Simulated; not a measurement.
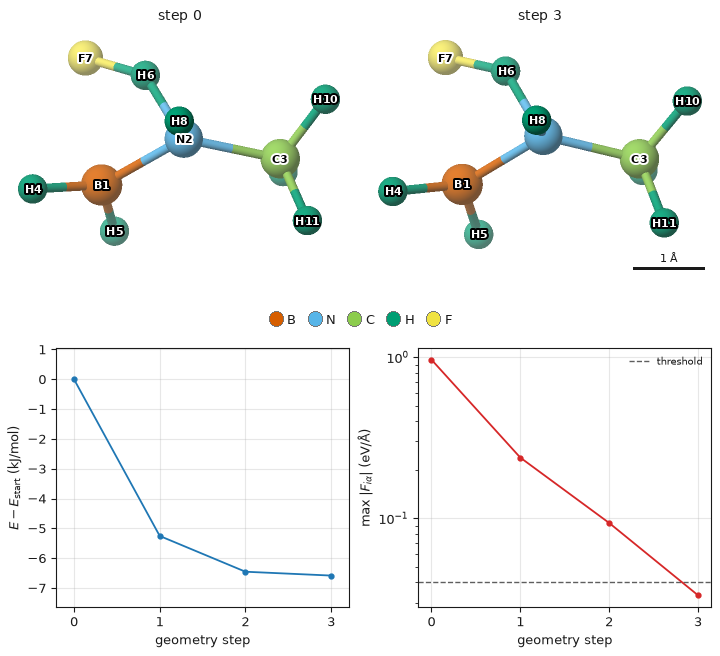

First and last geometry of a constrained relaxation of CH7BFN, with the history of the run. The picture is a ball-and-stick view, seen at a tilt.

The reaction that was planned forms B1–F7, N2–H6 and breaks B1–N2, H6–F7 (atoms numbered from 1 in input order).

All numbers below come from RKS PBE0-D4/def2-SVP. (held fixed: the distance between atoms 1 (B) and 7 (F), the distance between atoms 2 (N) and 6 (H), the distance between atoms 1 (B) and 2 (N), the distance between atoms 6 (H) and 7 (F), counting from 1; force threshold 0.04 eV/Å; at most 150 steps)

Question: Read the history and describe the run.

Answer: It converged. The largest move after the best rigid fit is that of an H atom, 0.076 Å. Largest moves by element: H 0.076 Å, N 0.042 Å, C 0.012 Å, B 0.012 Å, F 0.009 Å. Some distances before and after: B–H 1.167 → 1.204 Å, C–H 1.091 → 1.100 Å, H–N 1.012 → 1.017 Å. Among the angles between lasting bonds that change: N–H–F 146.2° → 142.4°, B–N–H 74.7° → 77.2°, B–N–H 117.7° → 115.4°. The energy falls by 6.58 kJ/mol in 3 geometry steps. The largest force component left free by the constraints goes from 0.97 to 0.033 eV/Å. The run took 13 s on 4 threads of Intel Xeon @ 2.50GHz, on a shared host.

| step | E − E(0), kJ/mol | largest force component, eV/Å |
| --- | --- | --- |
| 0 | 0.00 | 0.9656 |
| 1 | -5.25 | 0.2383 |
| 2 | -6.45 | 0.0937 |
| 3 | -6.58 | 0.0334 |
